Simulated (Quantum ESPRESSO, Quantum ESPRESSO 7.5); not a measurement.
## 1T-CrSe2, 1 layer: vacuum convergence

Which setting serves for 1T-CrSe2, 1 layer? The runs below step through one kind of setting.

Program: Quantum ESPRESSO 7.5. Level of theory: plane-wave DFT, PBE, SPMS norm-conserving pseudopotentials. Results are calculated unless marked as measured.

## Step 1: The structure

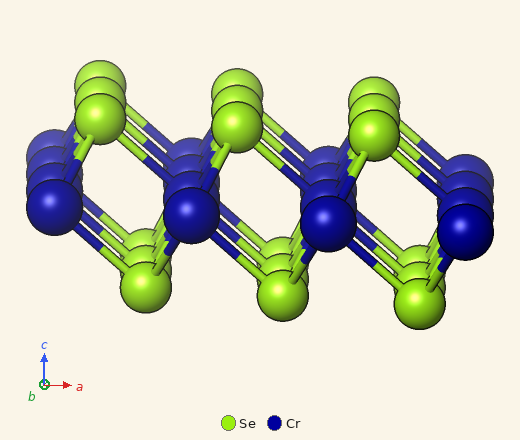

The starting structure, seen nearly edge on (selenium green, chromium blue). 3×3×1 cells are drawn. Some periodic images of atoms are drawn too.

The cell holds 3 atoms: 2 Se and 1 Cr. Cell: a = 3.210 Å, b = 3.210 Å, c = 27.269 Å, α = 90.0°, β = 90.0°, γ = 120.0°. It derives from CrSe2. Vacuum lies along c.

This sheet is a model structure: its symmetry is held, and its stability is not tested here.

## Step 2: SCF with pw.x: 24 Å of vacuum

The first run is the reference of the series.

Input file c0.in:

```
&control
  prefix = 'c0'
  outdir = './out'
  pseudo_dir = './pseudo'
  calculation = 'scf'
  tprnfor = .true.
/
&system
  ibrav = 0
  nat = 3
  ntyp = 2
  ecutwfc = 60
  ecutrho = 240
  occupations = 'smearing'
  smearing = 'fd'
  degauss = 0.004
  nspin = 2
  starting_magnetization(2) = 0.5
/
&electrons
  conv_thr = 1e-07
  mixing_beta = 0.4
  electron_maxstep = 120
  mixing_mode = 'local-TF'
/
ATOMIC_SPECIES
  Se  78.9710  34_Se_16_1.9_2.1_pbe_n_v1.0.upf
  Cr  51.9961  24_Cr_14_1.7_2.1_pbe_n_v1.0.upf
CELL_PARAMETERS angstrom
  3.21000000000000 0.00000000000000 0.00000000000000
  -1.60500000000000 2.77994154614805 0.00000000000000
  0.00000000000000 0.00000000000000 27.26872513374863
ATOMIC_POSITIONS crystal
  Se  0.666666666667 0.333333333333 0.440064577319
  Cr  0.000000000000 0.000000000000 0.500000000000
  Se  0.333333333333 0.666666666667 0.559935422681
K_POINTS automatic
  12 12 1 0 0 0
```

The run is started by

```console
$ OMP_NUM_THREADS=1 mpirun -n 4 pw.x -nk 4 -in c0.in > c0.out
```

Log:

```text
Program PWSCF v.7.5 starts
[citation notice left out]

     Parallel version (MPI & OpenMP), running on       4 processor cores
     Number of MPI processes:                 4
     Threads/MPI process:                     1

     MPI processes distributed on     1 nodes
[...]
Current dimensions of program PWSCF are:
     Max number of different atomic species (ntypx) = 10
     Max number of k-points (npk) =  40000
     Max angular momentum in pseudopotentials (lmaxx) =  4
     Message from routine setup:
     using ibrav=0 with symmetry is DISCOURAGED, use correct ibrav instead

     K-points division:     npool     =       4
     Subspace diagonalization in iterative solution of the eigenvalue problem:
     a serial algorithm will be used

     G-vector sticks info
     --------------------
     sticks:   dense  smooth     PW     G-vecs:    dense   smooth      PW
     Sum         595     595    187               102705   102705   16657

     Using Slab Decomposition

     bravais-lattice index     =            0
     lattice parameter (alat)  =       6.0660  a.u.
     unit-cell volume          =    1642.1096 (a.u.)^3
     number of atoms/cell      =            3
     number of atomic types    =            2
     number of electrons       =        46.00
     number of Kohn-Sham states=           28
     kinetic-energy cutoff     =      60.0000  Ry
     charge density cutoff     =     240.0000  Ry
     scf convergence threshold =      1.0E-07
     mixing beta               =       0.4000
     number of iterations used =            8  local-TF  mixing
     Exchange-correlation= PBE
                           (   1   4   3   4   0   0   0)

     celldm(1)=   6.066021  celldm(2)=   0.000000  celldm(3)=   0.000000
     celldm(4)=   0.000000  celldm(5)=   0.000000  celldm(6)=   0.000000

     crystal axes: (cart. coord. in units of alat)
               a(1) = (   1.000000   0.000000   0.000000 )
               a(2) = (  -0.500000   0.866025   0.000000 )
               a(3) = (   0.000000   0.000000   8.494930 )

     reciprocal axes: (cart. coord. in units 2 pi/alat)
               b(1) = (  1.000000  0.577350 -0.000000 )
               b(2) = (  0.000000  1.154701  0.000000 )
               b(3) = (  0.000000 -0.000000  0.117717 )

     PseudoPot. # 1 for Se read from file:
     ./pseudo/34_Se_16_1.9_2.1_pbe_n_v1.0.upf
     Pseudo is Norm-conserving + core correction, Zval = 16.0
     Generated using ONCVPSP code by D. R. Hamann
     Using radial grid of 1204 points,  6 beta functions with:
                l(1) =   0
                l(2) =   0
                l(3) =   1
                l(4) =   1
                l(5) =   2
                l(6) =   2

     PseudoPot. # 2 for Cr read from file:
     ./pseudo/24_Cr_14_1.7_2.1_pbe_n_v1.0.upf
     Pseudo is Norm-conserving + core correction, Zval = 14.0
     Generated using ONCVPSP code by D. R. Hamann
     Using radial grid of 1646 points,  6 beta functions with:
                l(1) =   0
                l(2) =   0
                l(3) =   1
                l(4) =   1
                l(5) =   2
                l(6) =   2

     atomic species   valence    mass     pseudopotential
     Se               16.00    78.97100     Se( 1.00)
     Cr               14.00    51.99610     Cr( 1.00)

     Starting magnetic structure
     atomic species   magnetization
     Se              0.000
     Cr              0.500

     12 Sym. Ops., with inversion, found

   Cartesian axes

     site n.     atom                  positions (alat units)
         1        Se     tau(   1) = (   0.5000000   0.2886751   3.7383178  )
         2        Cr     tau(   2) = (   0.0000000   0.0000000   4.2474650  )
         3        Se     tau(   3) = (  -0.0000000   0.5773503   4.7566122  )

     number of k points=    19  Fermi-Dirac smearing, width (Ry)=  0.0040
                       cart. coord. in units 2pi/alat
        k(    1) = (   0.0000000   0.0000000   0.0000000), wk =   0.0069444
        k(    2) = (   0.0000000   0.0962250   0.0000000), wk =   0.0416667
        k(    3) = (   0.0000000   0.1924501   0.0000000), wk =   0.0416667
        k(    4) = (   0.0000000   0.2886751   0.0000000), wk =   0.0416667
        k(    5) = (   0.0000000   0.3849002   0.0000000), wk =   0.0416667
        k(    6) = (   0.0000000   0.4811252   0.0000000), wk =   0.0416667
        k(    7) = (   0.0000000  -0.5773503   0.0000000), wk =   0.0208333
        k(    8) = (   0.0833333   0.1443376   0.0000000), wk =   0.0416667
        k(    9) = (   0.0833333   0.2405626   0.0000000), wk =   0.0833333
        k(   10) = (   0.0833333   0.3367877   0.0000000), wk =   0.0833333
[...]
k(   19) = (   0.3333333   0.5773503   0.0000000), wk =   0.0138889

     Dense  grid:   102705 G-vectors     FFT dimensions: (  30,  30, 256)

     Estimated max dynamical RAM per process >     219.54 MB

     Estimated total dynamical RAM >     727.71 MB

     Check: negative core charge=   -0.000001
     Generating pointlists ...
     new r_m :   0.3175 (alat units)  1.9262 (a.u.) for type    1
     new r_m :   0.3175 (alat units)  1.9262 (a.u.) for type    2

     Initial potential from superposition of free atoms

     starting charge      45.9984, renormalised to      46.0000

     negative rho (up, down):  2.773E-05 2.761E-05
     Starting wfcs are   28 randomized atomic wfcs

     total cpu time spent up to now is        1.8 secs

     per-process dynamical memory:   140.3 Mb

     Self-consistent Calculation

     iteration #  1     ecut=    60.00 Ry     beta= 0.40
     Davidson diagonalization with overlap
     ethr =  1.00E-02,  avg # of iterations =  4.6

     negative rho (up, down):  1.415E-04 1.452E-04

     total cpu time spent up to now is        7.5 secs

     total energy              =    -632.34487770 Ry
     estimated scf accuracy    <       0.91954393 Ry

     total magnetization       =     2.36 Bohr mag/cell
     absolute magnetization    =     3.47 Bohr mag/cell

     iteration #  2     ecut=    60.00 Ry     beta= 0.40
[...]
negative rho (up, down):  9.827E-05 1.034E-04

[...]
total energy              =    -632.44707274 Ry
     estimated scf accuracy    <       0.15976775 Ry

     total magnetization       =     2.54 Bohr mag/cell
     absolute magnetization    =     3.74 Bohr mag/cell

     iteration #  3     ecut=    60.00 Ry     beta= 0.40
[...]
negative rho (up, down):  2.646E-06 2.622E-06

[...]
total energy              =    -632.47225265 Ry
     estimated scf accuracy    <       0.05019543 Ry

     total magnetization       =     2.44 Bohr mag/cell
     absolute magnetization    =     3.56 Bohr mag/cell

     iteration #  4     ecut=    60.00 Ry     beta= 0.40
[...]
total energy              =    -632.48247037 Ry
     estimated scf accuracy    <       0.00348218 Ry

     total magnetization       =     2.33 Bohr mag/cell
     absolute magnetization    =     3.08 Bohr mag/cell

     iteration #  5     ecut=    60.00 Ry     beta= 0.40
[...]
total energy              =    -632.48248043 Ry
     estimated scf accuracy    <       0.00147978 Ry

     total magnetization       =     2.35 Bohr mag/cell
     absolute magnetization    =     3.04 Bohr mag/cell

     iteration #  6     ecut=    60.00 Ry     beta= 0.40
[...]
total energy              =    -632.48247865 Ry
     estimated scf accuracy    <       0.00056899 Ry

     total magnetization       =     2.35 Bohr mag/cell
     absolute magnetization    =     2.95 Bohr mag/cell

     iteration #  7     ecut=    60.00 Ry     beta= 0.40
[...]
total energy              =    -632.48248753 Ry
     estimated scf accuracy    <       0.00044111 Ry

     total magnetization       =     2.36 Bohr mag/cell
     absolute magnetization    =     2.93 Bohr mag/cell

     iteration #  8     ecut=    60.00 Ry     beta= 0.40
[...]
negative rho (up, down):  5.829E-05 9.032E-05

[...]
total energy              =    -632.48249719 Ry
     estimated scf accuracy    <       0.00027608 Ry

     total magnetization       =     2.35 Bohr mag/cell
     absolute magnetization    =     2.93 Bohr mag/cell

     iteration #  9     ecut=    60.00 Ry     beta= 0.40
[...]
negative rho (up, down):  1.123E-03 1.212E-03

[...]
total energy              =    -632.48251731 Ry
     estimated scf accuracy    <       0.00023180 Ry

     total magnetization       =     2.35 Bohr mag/cell
     absolute magnetization    =     2.96 Bohr mag/cell

     iteration # 10     ecut=    60.00 Ry     beta= 0.40
[...]
negative rho (up, down):  1.374E-03 1.409E-03

[...]
total energy              =    -632.48253573 Ry
     estimated scf accuracy    <       0.00007800 Ry

     total magnetization       =     2.35 Bohr mag/cell
     absolute magnetization    =     2.97 Bohr mag/cell

     iteration # 11     ecut=    60.00 Ry     beta= 0.40
[...]
negative rho (up, down):  1.110E-03 1.128E-03

[...]
total energy              =    -632.48253426 Ry
     estimated scf accuracy    <       0.00009452 Ry

     total magnetization       =     2.35 Bohr mag/cell
     absolute magnetization    =     2.96 Bohr mag/cell

     iteration # 12     ecut=    60.00 Ry     beta= 0.40
[...]
negative rho (up, down):  1.981E-04 1.990E-04

[...]
total energy              =    -632.48254683 Ry
     estimated scf accuracy    <       0.00001012 Ry

     total magnetization       =     2.35 Bohr mag/cell
     absolute magnetization    =     2.96 Bohr mag/cell

     iteration # 13     ecut=    60.00 Ry     beta= 0.40
[...]
negative rho (up, down):  2.057E-04 2.069E-04

[...]
total energy              =    -632.48254863 Ry
     estimated scf accuracy    <       0.00000145 Ry

     total magnetization       =     2.35 Bohr mag/cell
     absolute magnetization    =     2.95 Bohr mag/cell

     iteration # 14     ecut=    60.00 Ry     beta= 0.40
[...]
negative rho (up, down):  6.493E-05 6.624E-05

[...]
total energy              =    -632.48254977 Ry
     estimated scf accuracy    <       0.00000036 Ry

     total magnetization       =     2.35 Bohr mag/cell
     absolute magnetization    =     2.95 Bohr mag/cell

     iteration # 15     ecut=    60.00 Ry     beta= 0.40
[...]
Magnetic moment per site  (integrated on atomic sphere of radius R)
     atom   1 (R=0.318)  charge= 13.6338  magn= -0.1110
     atom   2 (R=0.318)  charge= 12.0979  magn=  2.3820
     atom   3 (R=0.318)  charge= 13.6338  magn= -0.1110

[...]
End of self-consistent calculation

 ------ SPIN UP ------------

          k = 0.0000 0.0000 0.0000 ( 12865 PWs)   bands (ev):

   -73.4248 -48.7168 -48.7168 -48.7159 -48.7159 -48.6514 -48.6514 -48.6509
   -48.6509 -48.6238 -48.6234 -44.9544 -44.9144 -44.9144 -15.6429 -14.7838
    -6.6466  -3.3829  -3.3424  -3.3424  -2.3497  -2.1581  -2.1581   0.5938
     0.5938   2.2562   2.2562   3.2311

          k = 0.0000 0.0962 0.0000 ( 12919 PWs)   bands (ev):

   -73.4244 -48.7167 -48.7164 -48.7160 -48.7155 -48.6516 -48.6516 -48.6510
   -48.6508 -48.6237 -48.6233 -44.9533 -44.9192 -44.9155 -15.5385 -14.7070
    -6.5266  -3.8504  -3.2973  -3.0083  -2.3959  -2.2434  -2.1994   0.0820
     0.5333   1.6695   2.1338   3.4001

          k = 0.0000 0.1925 0.0000 ( 12957 PWs)   bands (ev):

   -73.4232 -48.7165 -48.7162 -48.7152 -48.7145 -48.6522 -48.6519 -48.6514
   -48.6509 -48.6231 -48.6227 -44.9503 -44.9324 -44.9186 -15.2343 -14.4858
    -6.1803  -4.3907  -3.2023  -3.1927  -2.6172  -2.4176  -2.2354  -0.6857
     0.3125   0.7464   1.8993   3.8125

          k = 0.0000 0.2887 0.0000 ( 12927 PWs)   bands (ev):

   -73.4215 -48.7165 -48.7163 -48.7137 -48.7131 -48.6531 -48.6523 -48.6518
   -48.6509 -48.6224 -48.6220 -44.9507 -44.9459 -44.9228 -14.7625 -14.1512
    -5.6663  -4.9823  -4.3004  -3.2173  -2.7656  -2.4684  -2.4404  -1.0562
    -0.0796   0.4905   1.7259   4.4145

          k = 0.0000 0.3849 0.0000 ( 12923 PWs)   bands (ev):

   -73.4199 -48.7169 -48.7161 -48.7122 -48.7117 -48.6540 -48.6527 -48.6522
   -48.6510 -48.6217 -48.6213 -44.9685 -44.9420 -44.9270 -14.1941 -13.7672
    -5.8760  -5.4016  -4.9833  -3.3925  -3.1666  -2.6872  -2.2013  -1.1018
    -0.5479   0.8705   1.6305   4.8034

          k = 0.0000 0.4811 0.0000 ( 12899 PWs)   bands (ev):

   -73.4187 -48.7171 -48.7159 -48.7111 -48.7107 -48.6546 -48.6530 -48.6524
   -48.6510 -48.6212 -48.6207 -44.9815 -44.9390 -44.9300 -13.6742 -13.4452
    -6.8189  -5.9585  -4.6023  -3.5534  -3.3950  -2.7715  -1.8469  -1.0529
    -1.0072   1.3290   1.5817   4.2886

[...]
the Fermi energy is    -0.9614 ev

!    total energy              =    -632.48254983 Ry
     estimated scf accuracy    <       0.00000010 Ry
     smearing contrib. (-TS)   =      -0.00191863 Ry
     internal energy E=F+TS    =    -632.48063119 Ry

     The total energy is F=E-TS. E is the sum of the following terms:
     one-electron contribution =   -5062.55398080 Ry
     hartree contribution      =    2521.53670684 Ry
     xc contribution           =    -110.64879775 Ry
     ewald contribution        =    2019.18544052 Ry

     total magnetization       =     2.35 Bohr mag/cell
     absolute magnetization    =     2.95 Bohr mag/cell

     convergence has been achieved in  15 iterations

     Forces acting on atoms (cartesian axes, Ry/au):

     atom    1 type  1   force =    -0.00000000   -0.00000000    0.00456640
     atom    2 type  2   force =     0.00000000    0.00000000    0.00000000
     atom    3 type  1   force =     0.00000000    0.00000000   -0.00456640

     Total force =     0.006458     Total SCF correction =     0.001349
     SCF correction compared to forces is large: reduce conv_thr to get better values

[...]
=------------------------------------------------------------------------------=
   JOB DONE.
=------------------------------------------------------------------------------=
```

Elapsed: 72 s, on 4 MPI ranks of Arm Neoverse V2, shared host; peak memory 0.8 GiB; 4.8 min of CPU time.

This step gave:

| Property | Result |
| --- | --- |
| free energy | -8605.3635 eV |
| energy at zero smearing | -8605.3504 eV |
| Fermi energy | -0.9614 eV |
| magnetization | 2.35 μB |
| absolute magnetization | 2.95 μB |
| site moments | -0.111, 2.382, -0.111 μB |

The program's own clock; routines nest. Time by routine:

```tsv
routine	wall time (s)	calls
PWSCF	71.53	1
electrons	69.12	1
c_bands	51.88	15
cegterg	45.66	150
h_psi	37.18	754
fftw	34.88	23920
vloc_psi	31.84	754
sum_band	7.92	15
mix_rho	6.94	15
ffts	3.75	1636
calbec	2.83	794
add_vuspsi	2.62	754
h_psi:calbec	2.56	754
v_of_rho	2.19	16
```

The run needed 15 iterations to bring the estimated error under 1e-07 Ry; the largest force on any atom, held or free, is 0.12 eV/Å. The cell keeps a moment of 2.4 μB.

## Step 3: Electrostatic potential

plot_num = 11 writes the bare and Hartree potential. It leaves out exchange and correlation, which fade slowly, so it flattens close to the surface.

Input file c0.pot.in:

```
&inputpp
  prefix = 'c0'
  outdir = './out'
  filplot = 'c0.pot.dat'
  plot_num = 11
/
```

The run is started by

```console
$ OMP_NUM_THREADS=1 mpirun -n 4 pp.x -in c0.pot.in > c0.pot.out
```

Log:

```text
[banner, memory and clock lines left out]
Program POST-PROC v.7.5 starts

          URL

     ./out/c0.save/

     IMPORTANT: XC functional enforced from input :
     Exchange-correlation= PBE
                           (   1   4   3   4   0   0   0)
     Any further DFT definition will be discarded
     Please, verify this is what you really want

     Check: negative core charge=   -0.000001

     Calling punch_plot, plot_num =  11
     Writing data to file  c0.pot.dat
     Message from routine chdens:
     namelist plot not found or invalid, exiting
```

Wall time 0.77 s (4 MPI ranks); peak memory 0.09 GiB; 2.8 s of CPU time.

Numbers from this step:

| Quantity | Value |
| --- | --- |
| potential in the middle of the vacuum, over the Fermi level | 5.061 eV |

Electrostatic potential energy of an electron; zero at the Fermi level. Potential energy, planar mean against z:

```tsv
z (Å)	potential energy, planar mean (eV)
0	5.06
2	5.06
4	5.06
6	5.06
8	5.06
10	4.92
12	-10.7
14	-10.3
16	-1.31
18	5.05
20	5.06
22	5.06
24	5.06
26	5.06
```

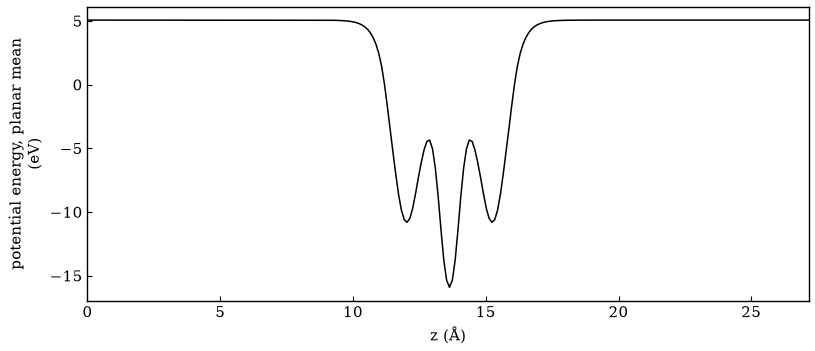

Potential energy, planar mean, plotted against z.

Inside the slab this potential holds the local part of the pseudopotentials, which can be repulsive at the nuclei; only its value in the vacuum has a meaning of its own.

[end of part 1 of 3]

[Logs are printed without paths, hosts, clocks, repeated set-up lines and the standing remarks that a program may print on its own settings, such as how far it seeks lower states.]

[Hosts, paths, dates, database ids (printed as entryN), source tags and the programs' standing remarks are cut or masked in the printed files.]

[Maps of the electrostatic potential energy from the unnamed code leave out the sawtooth potential of an applied field or a dipole correction, so their vacuum need not be flat; planar profiles and work functions include it.]
